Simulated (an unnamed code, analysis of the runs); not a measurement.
# From contact to tunnelling in a linear C chain, part 3 of 4

Wanted: the passage from contact to tunnelling in a linear C chain.

unnamed code; DFT PBEsol, plane waves, PAW; relaxation of a chain's period (the session's first sound run).

So far, transmission at the energy nearest the Fermi level, one spin: step 4 (the open system, stretch of the bond -0.2 Å, k-mesh 1×1×6) 1.87; step 5 (stretch of the bond 0.3 Å) 1.70.

### 7. Transmission, stretch of the bond 0.7 Å, k-mesh 1×1×6

This step: DFT PBEsol, plane waves, PAW; transmission of a junction in a chain (unnamed code).

The bond is now opened by 0.7 Å, the other bonds kept.

The cell differs from the one that the last finished run ended in (c 20.798 → 21.198 Å).

File input.yaml:

```yaml
crystal:
  lattice:
    - [7.5, 0.0, 0.0]
    - [0.0, 7.5, 0.0]
    - [0.0, 0.0, 21.1980740246]
  atoms:
    - { symbol: C, position: [0.5, 0.5, 0.0] }
    - { symbol: C, position: [0.5, 0.5, 0.060436133] }
    - { symbol: C, position: [0.5, 0.5, 0.120872267] }
    - { symbol: C, position: [0.5, 0.5, 0.1813084] }
    - { symbol: C, position: [0.5, 0.5, 0.241744533] }
    - { symbol: C, position: [0.5, 0.5, 0.302180666] }
    - { symbol: C, position: [0.5, 0.5, 0.3626168] }
    - { symbol: C, position: [0.5, 0.5, 0.423052933] }
    - { symbol: C, position: [0.5, 0.5, 0.516510934] }
    - { symbol: C, position: [0.5, 0.5, 0.576947067] }
    - { symbol: C, position: [0.5, 0.5, 0.6373832] }
    - { symbol: C, position: [0.5, 0.5, 0.697819334] }
    - { symbol: C, position: [0.5, 0.5, 0.758255467] }
    - { symbol: C, position: [0.5, 0.5, 0.8186916] }
    - { symbol: C, position: [0.5, 0.5, 0.879127733] }
    - { symbol: C, position: [0.5, 0.5, 0.939563867] }
kpoints:
  mp_grid: { grid: [1, 1, 6] }
scf:
  occupations: { method: fermi_dirac, width: 0.05 }
hamiltonian:
  xc: pbesol
output:
  transmission:
    e_range: [-2, 2]
    de: 0.035
    kmesh: [1, 1]
    reduced_basis: true
    leads: [[15, 0]]
  dos: { projected: true, e_range: [-4, 3] }
  write_potential: true
  write_density: true
  volumetric_format: npy
```

Started as:

```console
$ dft run input.yaml --threads 4 --pin off --max-ram 8192MiB --backend cpu --events-out ev --progress --plain --runs-dir out
```

Numbers of over 12 decimals in the logs are rounded to 6 here.

Log:

```text
[...]
Crystal: 16 atoms, lattice volume = 1192.392 Å³
Basis set: ecut = 420 eV, 23287 PW (Γ)
Bands: 48, of which v1, the nominal top of the filled ones, is band 32 counted from 1 (31 counted from 0)
Symmetry: 16 space group operations
[...]
k-points: 4 of 6
[...]
basis      : 497 plane waves across, 27 finite elements along
  points     : 1, standing for a mesh of 1 x 1
[...]
filled         : 47.8 meV over the level at which it is neutral
    channels       : 2.000000e0 a spin
[...]
junction   : crystal 0 to crystal 0, -0.11 to 19.81 Å
    transmission   : 8.070944e-1 a spin
[...]
conductance    : 1.1116e14 S/m² at 300 K (1.1116e14 on every other energy)
[...]
resistance     : 5.3664e-3 Ω µm² beyond half of each lead's own
[key lines of the parts left out:]
SCF converged after 10 iterations
Free energy (F): -3924.520669 eV
Fermi energy:    -3.927648 eV
```

Run time: 12 s. Hardware: 4 threads of AMD EPYC 9R14 (Zen 4), shared host; peak memory 1.7 GiB; 42 s of CPU time.

The conductance is 0.807 G₀, with 2 channels a spin open in the lead. The conductance is 0.47 times that of the last run that gave one. The lead's Hamiltonian steps by 3.8 meV, which the program lets pass, though it counts in the error estimate.

### 8. The open system, stretch of the bond 1.2 Å, k-mesh 1×1×6

The bond is now opened by 1.2 Å, the other bonds kept.

The cell differs from the one that the last finished run ended in (c 21.198 → 21.698 Å).

input.yaml, the sections that differ from step 7:

```yaml
crystal:
  lattice:
    - [7.5, 0.0, 0.0]
    - [0.0, 7.5, 0.0]
    - [0.0, 0.0, 21.6980740246]
  atoms:
    - { symbol: C, position: [0.5, 0.5, 0.0] }
    - { symbol: C, position: [0.5, 0.5, 0.059043472] }
    - { symbol: C, position: [0.5, 0.5, 0.118086944] }
    - { symbol: C, position: [0.5, 0.5, 0.177130416] }
    - { symbol: C, position: [0.5, 0.5, 0.236173888] }
    - { symbol: C, position: [0.5, 0.5, 0.29521736] }
    - { symbol: C, position: [0.5, 0.5, 0.354260832] }
    - { symbol: C, position: [0.5, 0.5, 0.413304304] }
    - { symbol: C, position: [0.5, 0.5, 0.527652224] }
    - { symbol: C, position: [0.5, 0.5, 0.586695696] }
    - { symbol: C, position: [0.5, 0.5, 0.645739168] }
    - { symbol: C, position: [0.5, 0.5, 0.70478264] }
    - { symbol: C, position: [0.5, 0.5, 0.763826112] }
    - { symbol: C, position: [0.5, 0.5, 0.822869584] }
    - { symbol: C, position: [0.5, 0.5, 0.881913056] }
    - { symbol: C, position: [0.5, 0.5, 0.940956528] }
# kpoints, scf, hamiltonian, output: as in step 7
```

Log:

```text
[...]
Crystal: 16 atoms, lattice volume = 1220.517 Å³
Basis set: ecut = 420 eV, 23921 PW (Γ)
Bands: 48, of which v1, the nominal top of the filled ones, is band 32 counted from 1 (31 counted from 0)
Symmetry: 16 space group operations
[...]
k-points: 4 of 6
[...]
points     : 1, standing for a mesh of 1 x 1
[...]
filled         : 191.4 meV under the level at which it is neutral
    channels       : 2.000000e0 a spin
[...]
junction   : crystal 0 to crystal 0, -0.11 to 20.31 Å
    transmission   : 1.168479e-1 a spin
[...]
conductance    : 1.6109e13 S/m² at 300 K (1.6111e13 on every other energy)
[...]
resistance     : 5.8447e-2 Ω µm² beyond half of each lead's own
[key lines of the parts left out:]
SCF converged after 14 iterations
Free energy (F): -3922.523887 eV
Fermi energy:    -4.402173 eV
```

Run time: 13 s. Hardware: 4 threads; peak memory 1.8 GiB; 47 s of CPU time.

Transmission, one spin against energy, zero at the Fermi level:

```
energy (eV)  transmission, one spin
     -2.000                  0.0333
     -1.790                  0.0390
     -1.615                  0.0442
     -1.405                  0.0514
     -1.195                  0.0597
     -0.985                  0.0693
     -0.810                  0.0781
     -0.600                  0.0893
     -0.390                   0.100
     -0.215                   0.109
     -0.005                   0.117
      0.205                   0.122
      0.415                   0.126
      0.590                   0.126
      0.800                   0.126
      1.010                   0.126
      1.185                   0.125
      1.395                   0.125
      1.605                   0.126
      1.815                   0.129
```

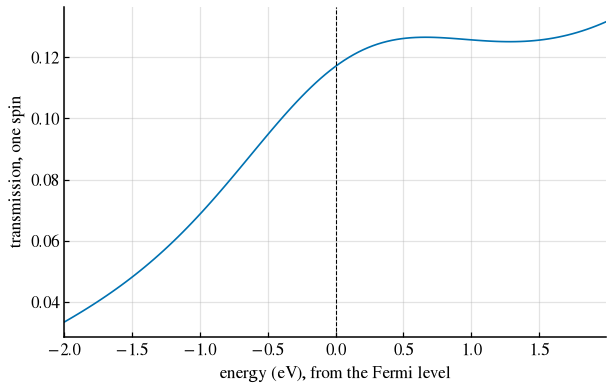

Transmission, one spin against energy.

The conductance is 0.117 G₀, with 2 channels a spin open in the lead. The conductance is 0.14 times that of the last run that gave one. The lead's Hamiltonian steps by 2.8 meV, which the program lets pass, though it counts in the error estimate.

### 9. Transmission between the leads, stretch of the bond 1.8 Å, k-mesh 1×1×6

The bond is now opened by 1.8 Å, the other bonds kept.

The cell differs from the one that the last finished run ended in (c 21.698 → 22.298 Å).

File input.yaml:

```yaml
crystal:
  lattice:
    - [7.5, 0.0, 0.0]
    - [0.0, 7.5, 0.0]
    - [0.0, 0.0, 22.2980740246]
  atoms:
    - { symbol: C, position: [0.5, 0.5, 0.0] }
    - { symbol: C, position: [0.5, 0.5, 0.057454721] }
    - { symbol: C, position: [0.5, 0.5, 0.114909442] }
    - { symbol: C, position: [0.5, 0.5, 0.172364164] }
    - { symbol: C, position: [0.5, 0.5, 0.229818885] }
    - { symbol: C, position: [0.5, 0.5, 0.287273606] }
    - { symbol: C, position: [0.5, 0.5, 0.344728327] }
    - { symbol: C, position: [0.5, 0.5, 0.402183048] }
    - { symbol: C, position: [0.5, 0.5, 0.54036223] }
    - { symbol: C, position: [0.5, 0.5, 0.597816952] }
    - { symbol: C, position: [0.5, 0.5, 0.655271673] }
    - { symbol: C, position: [0.5, 0.5, 0.712726394] }
    - { symbol: C, position: [0.5, 0.5, 0.770181115] }
    - { symbol: C, position: [0.5, 0.5, 0.827635836] }
    - { symbol: C, position: [0.5, 0.5, 0.885090558] }
    - { symbol: C, position: [0.5, 0.5, 0.942545279] }
kpoints:
  mp_grid: { grid: [1, 1, 6] }
scf:
  occupations: { method: fermi_dirac, width: 0.05 }
hamiltonian:
  xc: pbesol
output:
  transmission:
    e_range: [-2, 2]
    de: 0.035
    kmesh: [1, 1]
    reduced_basis: true
    leads: [[15, 0]]
  dos: { projected: true, e_range: [-4, 3] }
  write_potential: true
  write_density: true
  volumetric_format: npy
  elf: true
```

Log:

```text
[...]
Crystal: 16 atoms, lattice volume = 1254.267 Å³
Basis set: ecut = 420 eV, 24571 PW (Γ)
Bands: 48, of which v1, the nominal top of the filled ones, is band 32 counted from 1 (31 counted from 0)
Symmetry: 16 space group operations
[...]
k-points: 4 of 6
[...]
points     : 1, standing for a mesh of 1 x 1
[...]
filled         : 69.4 meV under the level at which it is neutral
    channels       : 2.000000e0 a spin
[...]
junction   : crystal 0 to crystal 0, -0.11 to 20.91 Å
    transmission   : 8.777871e-3 a spin
[...]
conductance    : 1.2110e12 S/m² at 300 K (1.2113e12 on every other energy)
[...]
resistance     : 8.2211e-1 Ω µm² beyond half of each lead's own
[key lines of the parts left out:]
SCF converged after 15 iterations
Free energy (F): -3922.516954 eV
Fermi energy:    -4.530865 eV
```

Elapsed: 14 s, on 4 threads; peak memory 1.8 GiB; 48 s of CPU time.

The conductance is 0.00879 G₀, with 2 channels a spin open in the lead. The conductance is 0.075 times that of the last run that gave one. The lead's Hamiltonian steps by 8.4 meV, which the program lets pass, though it counts in the error estimate.

### 10. Conductance and thermopower from T(E)

This step: Landauer integrals over the computed T(E), interpolated linearly between its energies (analysis of the runs above).

This step gave:

* conductance at 300 K, interpolated from T(E): 0.008791 G₀
* thermopower at 300 K: -3.123 μV/K
* Lorenz number over L0: 0.9973

T(E) held rigid; rough near sharp steps of T(E). Conductance at 300 K against shift of the leads' level:

```
shift of the leads' level (eV)  conductance at 300 K (G₀)
                         -1.50                    0.00235
                         -1.25                    0.00310
                         -1.00                    0.00406
                         -0.75                    0.00521
                         -0.50                    0.00648
                         -0.25                    0.00773
                          0.00                    0.00879
                          0.25                    0.00959
                          0.50                     0.0101
                          0.75                     0.0105
                          1.00                     0.0108
                          1.25                     0.0112
                          1.50                     0.0116
```

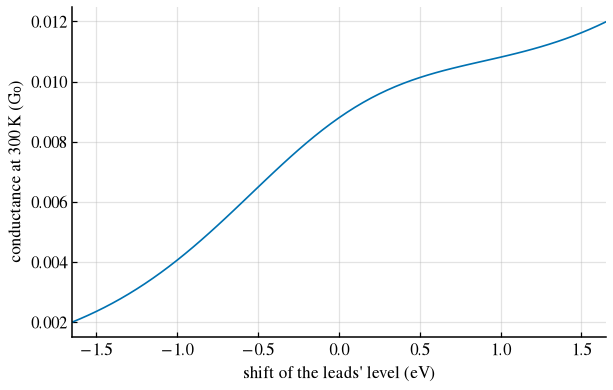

Conductance at 300 K, plotted against shift of the leads' level.

T(E) held rigid; rough near sharp steps of T(E). The thermopower at 300 K by shift of the leads' level:

```
shift of the leads' level (eV)  thermopower at 300 K (μV/K)
                         -1.50                        -8.07
                         -1.25                        -8.04
                         -1.00                        -7.68
                         -0.75                        -6.92
                         -0.50                        -5.80
                         -0.25                        -4.45
                          0.00                        -3.12
                          0.25                        -2.02
                          0.50                        -1.27
                          0.75                       -0.898
                          1.00                       -0.851
                          1.25                        -1.04
                          1.50                        -1.37
```

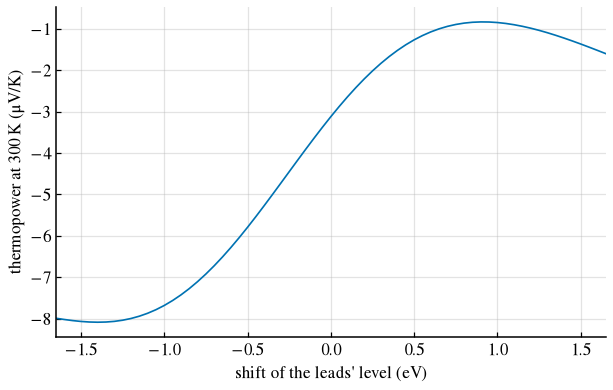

Thermopower at 300 K, plotted against shift of the leads' level.

The two levels move by half the bias each and T(E) is held rigid. Current from the zero-bias T(E) against bias:

```
bias (V)  current from the zero-bias T(E) (μA)
   0.000                                     0
   0.100                                0.0681
   0.200                                 0.136
   0.300                                 0.204
   0.400                                 0.272
   0.500                                 0.339
   0.600                                 0.406
   0.700                                 0.472
   0.800                                 0.538
   0.900                                 0.603
   1.000                                 0.668
   1.100                                 0.732
   1.200                                 0.795
   1.300                                 0.858
   1.400                                 0.920
   1.500                                 0.981
   1.600                                  1.04
   1.700                                  1.10
   1.800                                  1.16
   1.900                                  1.22
   2.000                                  1.28
```

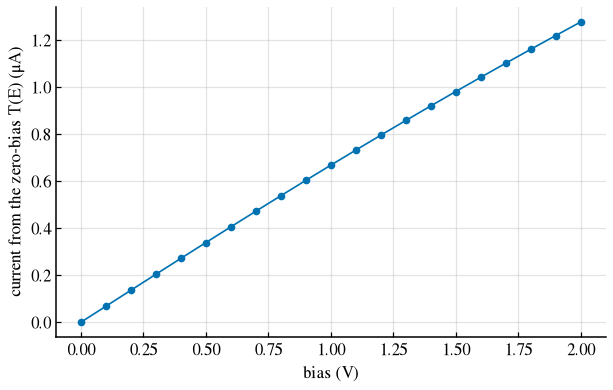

Current from the zero-bias T(E) against bias.

The thermopower is -3.12 μV/K. The Lorenz ratio is 1.00, where the Wiedemann-Franz law gives 1. Moving the level by up to 0.1 eV either way gives -3.6 to -2.6 μV/K.

### 11. Transmission between the leads, stretch of the bond 2.5 Å, k-mesh 1×1×6

This step: DFT PBEsol, plane waves, PAW; transmission of a junction in a chain (unnamed code).

The bond is now opened by 2.5 Å, the other bonds kept.

The cell differs from the one that the last finished run ended in (c 22.298 → 22.998 Å).

File input.yaml:

```yaml
crystal:
  lattice:
    - [7.5, 0.0, 0.0]
    - [0.0, 7.5, 0.0]
    - [0.0, 0.0, 22.9980740246]
  atoms:
    - { symbol: C, position: [0.5, 0.5, 0.0] }
    - { symbol: C, position: [0.5, 0.5, 0.055705953] }
    - { symbol: C, position: [0.5, 0.5, 0.111411906] }
    - { symbol: C, position: [0.5, 0.5, 0.167117858] }
    - { symbol: C, position: [0.5, 0.5, 0.222823811] }
    - { symbol: C, position: [0.5, 0.5, 0.278529764] }
    - { symbol: C, position: [0.5, 0.5, 0.334235717] }
    - { symbol: C, position: [0.5, 0.5, 0.38994167] }
    - { symbol: C, position: [0.5, 0.5, 0.554352377] }
    - { symbol: C, position: [0.5, 0.5, 0.61005833] }
    - { symbol: C, position: [0.5, 0.5, 0.665764283] }
    - { symbol: C, position: [0.5, 0.5, 0.721470236] }
    - { symbol: C, position: [0.5, 0.5, 0.777176189] }
    - { symbol: C, position: [0.5, 0.5, 0.832882142] }
    - { symbol: C, position: [0.5, 0.5, 0.888588094] }
    - { symbol: C, position: [0.5, 0.5, 0.944294047] }
kpoints:
  mp_grid: { grid: [1, 1, 6] }
scf:
  occupations: { method: fermi_dirac, width: 0.05 }
hamiltonian:
  xc: pbesol
output:
  transmission:
    e_range: [-2, 2]
    de: 0.035
    kmesh: [1, 1]
    reduced_basis: true
    leads: [[15, 0]]
  dos: { projected: true, e_range: [-4, 3] }
  write_potential: true
  write_density: true
  volumetric_format: npy
```

Log:

```text
[...]
Crystal: 16 atoms, lattice volume = 1293.642 Å³
Basis set: ecut = 420 eV, 25349 PW (Γ)
Bands: 48, of which v1, the nominal top of the filled ones, is band 32 counted from 1 (31 counted from 0)
Symmetry: 16 space group operations
[...]
k-points: 4 of 6
[...]
basis      : 497 plane waves across, 29 finite elements along
  points     : 1, standing for a mesh of 1 x 1
[...]
filled         : 40.5 meV under the level at which it is neutral
    channels       : 2.000000e0 a spin
[...]
junction   : crystal 0 to crystal 0, -0.11 to 21.61 Å
    transmission   : 6.239138e-4 a spin
[...]
conductance    : 8.6147e10 S/m² at 300 K (8.6174e10 on every other energy)
[...]
resistance     : 1.1604e1 Ω µm² beyond half of each lead's own
[key lines of the parts left out:]
SCF converged after 13 iterations
Free energy (F): -3922.628589 eV
Fermi energy:    -4.657356 eV
```

Elapsed: 13 s, on 4 threads; peak memory 1.9 GiB.

Table of transmission, one spin by energy, zero at the Fermi level:

```
energy (eV)  transmission, one spin
     -2.000                  7.3e-5
     -1.510                  1.3e-4
     -0.985                  2.6e-4
     -0.495                  4.3e-4
     -0.005                  6.2e-4
      0.485                  7.7e-4
      1.010                  8.8e-4
      1.500                 0.00102
```

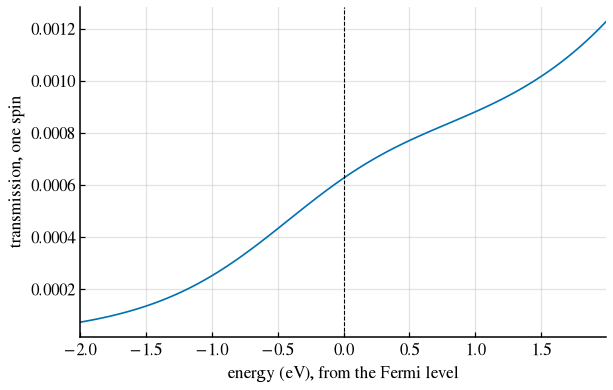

Transmission, one spin, plotted against energy.

The conductance is 6.3e-4 G₀, with 2 channels a spin open in the lead. The conductance is 0.071 times that of the last run that gave one. The lead's Hamiltonian steps by 10.5 meV, which the program lets pass, though it counts in the error estimate.

### 12. The open system, stretch of the bond 3.3 Å, k-mesh 1×1×6

The bond is now opened by 3.3 Å, the other bonds kept.

The cell differs from the one that the last finished run ended in (c 22.998 → 23.798 Å).

input.yaml, the sections that differ from step 11:

```yaml
crystal:
  lattice:
    - [7.5, 0.0, 0.0]
    - [0.0, 7.5, 0.0]
    - [0.0, 0.0, 23.7980740246]
  atoms:
    - { symbol: C, position: [0.5, 0.5, 0.0] }
    - { symbol: C, position: [0.5, 0.5, 0.053833332] }
    - { symbol: C, position: [0.5, 0.5, 0.107666665] }
    - { symbol: C, position: [0.5, 0.5, 0.161499997] }
    - { symbol: C, position: [0.5, 0.5, 0.215333329] }
    - { symbol: C, position: [0.5, 0.5, 0.269166661] }
    - { symbol: C, position: [0.5, 0.5, 0.322999994] }
    - { symbol: C, position: [0.5, 0.5, 0.376833326] }
    - { symbol: C, position: [0.5, 0.5, 0.569333342] }
    - { symbol: C, position: [0.5, 0.5, 0.623166674] }
    - { symbol: C, position: [0.5, 0.5, 0.677000006] }
    - { symbol: C, position: [0.5, 0.5, 0.730833339] }
    - { symbol: C, position: [0.5, 0.5, 0.784666671] }
    - { symbol: C, position: [0.5, 0.5, 0.838500003] }
    - { symbol: C, position: [0.5, 0.5, 0.892333335] }
    - { symbol: C, position: [0.5, 0.5, 0.946166668] }
# kpoints, scf, hamiltonian, output: as in step 11
```

Log:

```text
[...]
Crystal: 16 atoms, lattice volume = 1338.642 Å³
Basis set: ecut = 420 eV, 26175 PW (Γ)
Bands: 48, of which v1, the nominal top of the filled ones, is band 32 counted from 1 (31 counted from 0)
Symmetry: 16 space group operations
[...]
k-points: 4 of 6
[...]
basis      : 497 plane waves across, 30 finite elements along
  points     : 1, standing for a mesh of 1 x 1
[...]
filled         : 40.6 meV under the level at which it is neutral
    channels       : 2.000000e0 a spin
[...]
junction   : crystal 0 to crystal 0, -0.11 to 22.41 Å
    transmission   : 3.879513e-5 a spin
[...]
conductance    : 5.3613e9 S/m² at 300 K (5.3635e9 on every other energy)
[...]
resistance     : 1.8652e2 Ω µm² beyond half of each lead's own
[key lines of the parts left out:]
SCF converged after 13 iterations
Free energy (F): -3922.660400 eV
Fermi energy:    -4.765518 eV
```

Wall time 14 s (4 threads); peak memory 1.9 GiB.

The conductance is 3.9e-5 G₀, with 2 channels a spin open in the lead. The conductance is 0.062 times that of the last run that gave one. The lead's Hamiltonian steps by 10.8 meV, which the program lets pass, though it counts in the error estimate.

### 13. The open system, stretch of the bond 4.2 Å, k-mesh 1×1×5

The bond is now opened by 4.2 Å, the other bonds kept.

The cell differs from the one that the last finished run ended in (c 23.798 → 24.698 Å).

input.yaml, the sections that differ from step 12:

```yaml
crystal:
  lattice:
    - [7.5, 0.0, 0.0]
    - [0.0, 7.5, 0.0]
    - [0.0, 0.0, 24.6980740246]
  atoms:
    - { symbol: C, position: [0.5, 0.5, 0.0] }
    - { symbol: C, position: [0.5, 0.5, 0.051871641] }
    - { symbol: C, position: [0.5, 0.5, 0.103743282] }
    - { symbol: C, position: [0.5, 0.5, 0.155614923] }
    - { symbol: C, position: [0.5, 0.5, 0.207486564] }
    - { symbol: C, position: [0.5, 0.5, 0.259358204] }
    - { symbol: C, position: [0.5, 0.5, 0.311229845] }
    - { symbol: C, position: [0.5, 0.5, 0.363101486] }
    - { symbol: C, position: [0.5, 0.5, 0.585026873] }
    - { symbol: C, position: [0.5, 0.5, 0.636898514] }
    - { symbol: C, position: [0.5, 0.5, 0.688770155] }
    - { symbol: C, position: [0.5, 0.5, 0.740641796] }
    - { symbol: C, position: [0.5, 0.5, 0.792513436] }
    - { symbol: C, position: [0.5, 0.5, 0.844385077] }
    - { symbol: C, position: [0.5, 0.5, 0.896256718] }
    - { symbol: C, position: [0.5, 0.5, 0.948128359] }
kpoints:
  mp_grid: { grid: [1, 1, 5] }
# scf, hamiltonian, output: as in step 12
```

Log:

```text
[...]
Crystal: 16 atoms, lattice volume = 1389.267 Å³
Basis set: ecut = 420 eV, 27115 PW (Γ)
Bands: 48, of which v1, the nominal top of the filled ones, is band 32 counted from 1 (31 counted from 0)
Symmetry: 16 space group operations
[...]
k-points: 3 of 5
[...]
basis      : 497 plane waves across, 31 finite elements along
  points     : 1, standing for a mesh of 1 x 1
[...]
filled         : 41.1 meV under the level at which it is neutral
    channels       : 2.000000e0 a spin
[...]
junction   : crystal 0 to crystal 0, -0.11 to 23.31 Å
    transmission   : 1.834857e-6 a spin
[...]
conductance    : 2.5383e8 S/m² at 300 K (2.5397e8 on every other energy)
[...]
resistance     : 3.9396e3 Ω µm² beyond half of each lead's own
[key lines of the parts left out:]
SCF converged after 13 iterations
Free energy (F): -3922.671634 eV
Fermi energy:    -4.869678 eV
```

It took 14 s on 4 threads; peak memory 1.7 GiB.

The conductance is 1.8e-6 G₀, with 2 channels a spin open in the lead. The conductance is 0.047 times that of the last run that gave one. The lead's Hamiltonian steps by 11.0 meV, which the program lets pass, though it counts in the error estimate.

(Continued in part 4 of 4.)

[Logs are printed without paths, hosts, clocks, repeated set-up lines and the standing remarks that a program may print on its own settings, such as how far it seeks lower states.]

[Hosts, paths, dates, database ids (printed as entryN), source tags and the programs' standing remarks are cut or masked in the printed files.]
